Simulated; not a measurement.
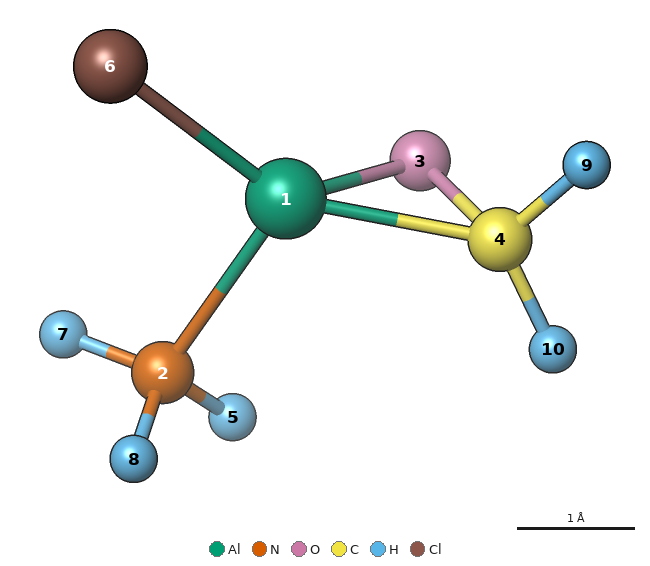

Orthographic view. Atoms fade into the background with distance from the viewer. The computed structure is the end point of a PBE0-D4/def2-TZVP optimisation.

Write a Z-matrix (Å, degrees) in the order of the atom numbers, with these reference atoms: 2 to 1; 3 to 1, 2; 4 to 3, 1, 2; 5 to 2, 1, 3; 6 to 1, 3, 4; 7 to 2, 5, 1; 8 to 2, 7, 5; 9 to 4, 3, 1; 10 to 4, 9, 3.

```
Al 
N    1   2.001
O    1   1.724   2   102.3
C    3   1.485   1    71.3   2  -107.2
H    2   1.017   1   104.6   3    19.8
Cl   1   2.111   3   134.0   4   133.1
H    2   1.016   5   108.3   1   119.7
H    2   1.015   7   107.6   5  -117.3
H    4   1.092   3   112.0   1  -115.9
H    4   1.094   9   109.9   3   125.7
```

A run of the PBE0-D4/def2-TZVP calculation behind this (10 atoms in its input) took 2.3 min of wall time on 4 threads of Arm Neoverse V1. The host was shared, so the time is rough. The program was a development build.
